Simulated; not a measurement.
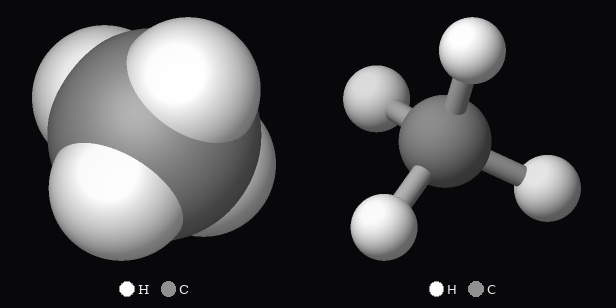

Both panels show the same species.

The geometry was computed by an optimisation with PBE0-D4/def2-TZVP.

**What is the molecular formula?**

CH₄, 5 atoms: 1 carbon and 4 hydrogen.

**How many sets of symmetry-equivalent atoms are there?**

2: 4 H, 1 C.

**What is the point group of this geometry?**

Td.

**How many bonds of each kind are drawn?**

4 C–H. Sticks follow a distance rule.

More results for the same structure follow; atom numbers are the same in all pictures, views and colours differ.

**Thermal motion**

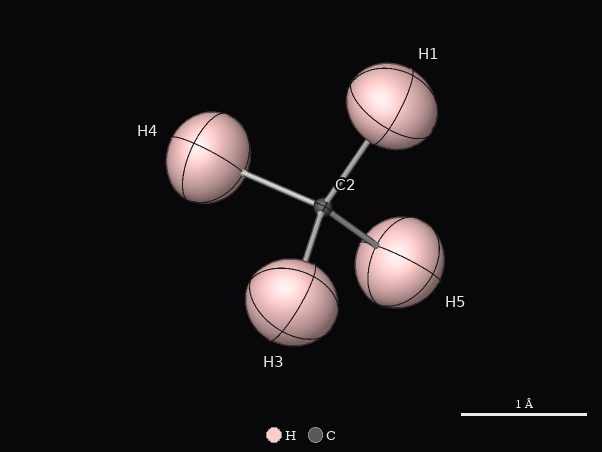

Displacement ellipsoids at the 50 % level, enlarged 3 times, from the internal vibrations of the free molecule (harmonic, no overall translation or rotation; no half-axis is drawn under 0.075 Å). Vibrations computed with RKS PBE0-D4/def2-TZVP. Temperature: 400 K.

List U_eq and the three principal root-mean-square amplitudes for each kind of atom.

```csv
atom,U_eq (Å²),rms amplitudes (Å)
"H1, H3, H4, H5",0.0062,"0.071, 0.082, 0.082"
C2,0.00021,"0.015, 0.015, 0.015"
```

**Vibrations**

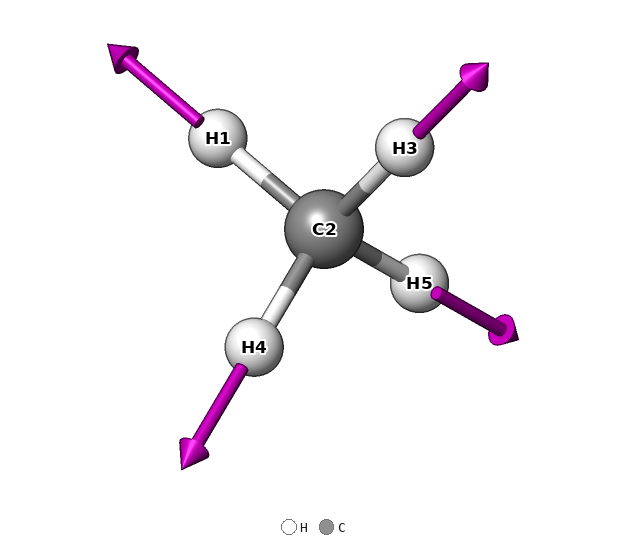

The arrows show one normal mode. Harmonic vibrations computed with RKS PBE0-D4/def2-TZVP at a stationary point of the same level.

**What kind of motion is it?**

Mostly in-phase stretching of 4 C–H bonds.

**Estimate its harmonic wavenumber.**

3047 cm⁻¹; it is mode 6 of 9 counted from the lowest.

**Electronic properties**

Method: CCSD(T)/CBS estimate, frozen core: CCSD(T) correlation extrapolated from def2-TZVPP and def2-QZVPP.

**Estimate the T1 diagnostic.**

0.007.

**Charges**

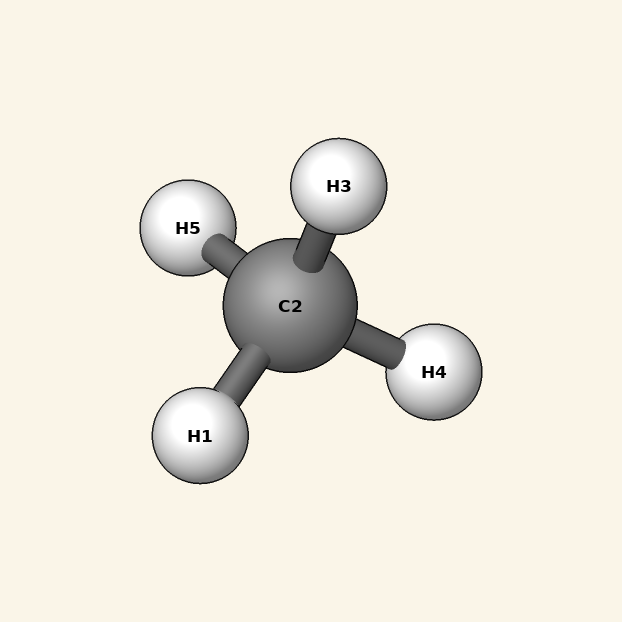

The questions are on Mulliken charges. Properties computed with RKS PBE0-D4/def2-TZVP.

Give the Mulliken charges atom by atom.

```tsv
atom	value (e)
H1	0.13
C2	−0.53
H3	0.13
H4	0.13
H5	0.13
```

Mulliken values depend strongly on the basis set and can even reverse the polarity of a bond.

Wall times with 5 atoms in the input, where recorded: PBE0-D4/def2-TZVP relaxation, 1.4 s; PBE0-D4/def2-TZVP vibrational analysis, 2.1 s. They ran on 4 threads of Arm Neoverse N1. Launch command: `dft run in.yaml --threads 4 --pin off --events-out ev --progress --plain --max-ram 9574MiB`. This isn't a like-for-like benchmark. The hosts were shared with other jobs. The program was a development build.
